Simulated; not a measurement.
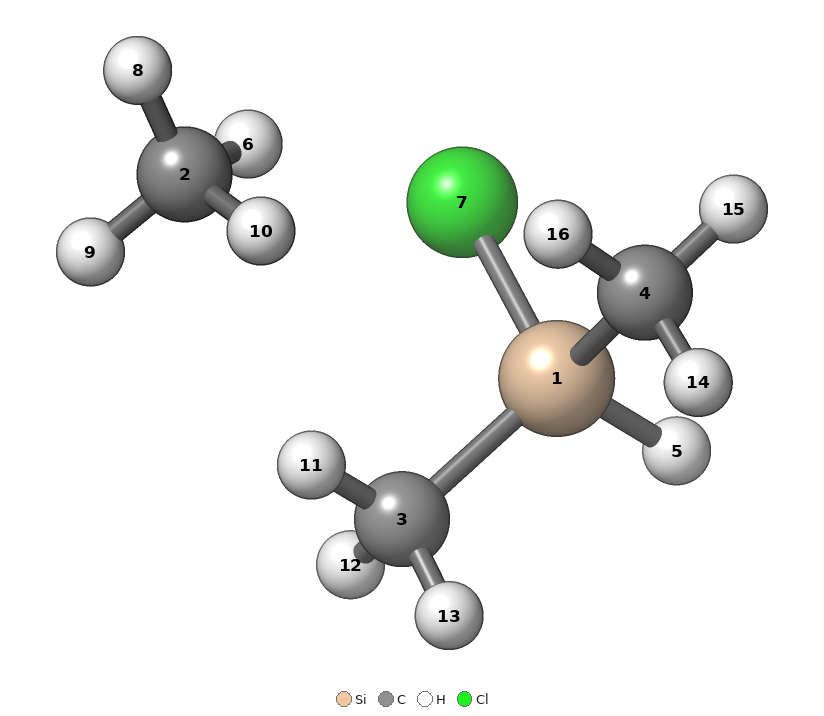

Atoms carry their numbers in the input. Computed geometry: PBE0-D4/def2-TZVP optimisation.

List the bonds and their lengths.

```
   bond  length (Å)
 Si1–C3       1.859
 Si1–C4       1.859
 Si1–H5       1.486
Si1–Cl7       2.073
  C2–H6       1.090
  C2–H8       1.090
  C2–H9       1.090
 C2–H10       1.090
 C3–H11       1.092
 C3–H12       1.092
 C3–H13       1.094
 C4–H14       1.094
 C4–H15       1.092
 C4–H16       1.092
```

Run time: the PBE0-D4/def2-TZVP run behind this (16 atoms in its input) needed 3.5 min on 8 threads of Intel Xeon at 2.5 GHz. The host was shared, and the program was a development build.
